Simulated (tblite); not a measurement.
## Run report: BPH₆ (charge +1), frequency calculation

BPH₆, charge +1, multiplicity 2, computed with GFN2-xTB harmonic vibrations, gas phase (tblite 0.8.0).

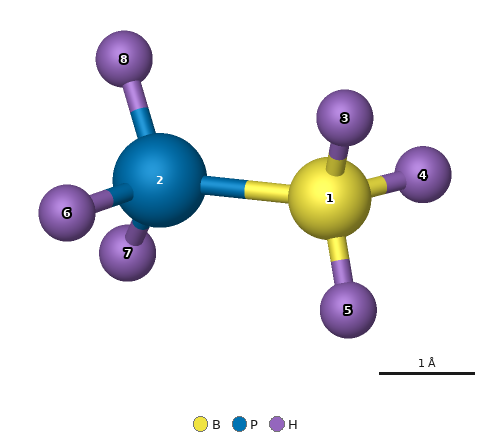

**Figure 1.** The structure (ball-and-stick view, seen at a tilt; atoms are numbered from 1 in the order of the input).

**Input**
```
{"job": {"kind": "ir", "xc": "GFN2-xTB", "basis": "xTB"}, "charge": 1, "multiplicity": 2}
B     -0.993961    -0.100702     0.005773
P      0.890705     0.130675    -0.037527
H     -1.385159     0.527087     0.944241
H     -1.559315    -1.121371     0.280344
H     -1.363420    -0.040874    -1.128711
H      1.326024     1.392040    -0.376653
H      1.569779    -0.660115    -0.940189
H      1.547776    -0.088991     1.154528
```

The first line tells a small driver script what to run in tblite; the rest is the geometry in Å.

Launch command:
```bash
OMP_NUM_THREADS=1 python <driver script> task.json out
```

**Log**
```
mode    cm-1     km/mol
  1     169.7      4.59
  2     423.7      4.63
  3     467.7     42.28
  4     533.2    293.84
  5     616.3     13.11
  6     645.6     31.20
  7     953.8    147.69
  8     954.2     10.46
  9     978.5    113.38
 10    1029.9     53.38
 11    1037.9      1.93
 12    1054.8      6.19
 13    2272.2     61.87
 14    2363.4      1.41
 15    2378.9      0.71
 16    2420.5     26.32
 17    2426.7      3.77
 18    2432.8     17.33
ZPE 138.526  H(298)-E 153.319  G(298)-E 70.607 kJ/mol  S 277.42 J/(mol K)
```

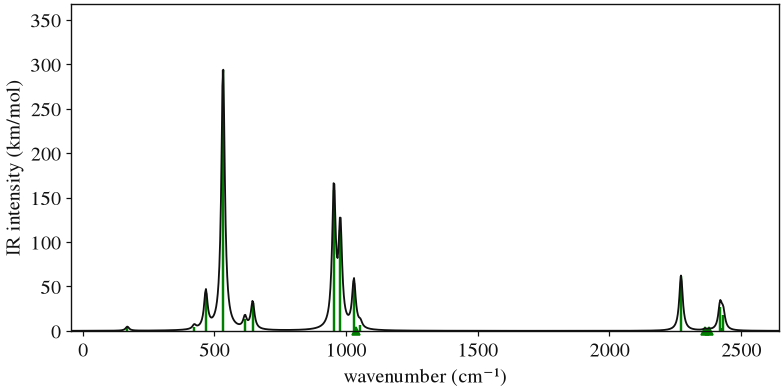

**Figure 2.** Harmonic infrared spectrum, unscaled: sticks (degenerate modes added up, dark ones marked on the axis) with a Lorentzian envelope of 16 cm⁻¹ full width, scaled to the tallest stick. 18 modes from 170 to 2433 cm⁻¹, none imaginary. The strongest line is at 533 cm⁻¹ (294 km/mol).

**Results in brief**

| quantity | value |
| --- | --- |
| outcome | converged |
| total energy | −171.4836 eV |
| zero-point energy | 33.1080 kcal/mol |
| hardware | 1 CPU thread, shared host |
| peak memory | 0.38 GiB |

The GFN2-xTB harmonic vibrations run behind this (8 atoms in its input) needed 0.18 s of wall time on one thread of Intel Xeon at 2.8 GHz. The machine was shared, so the time is rough.
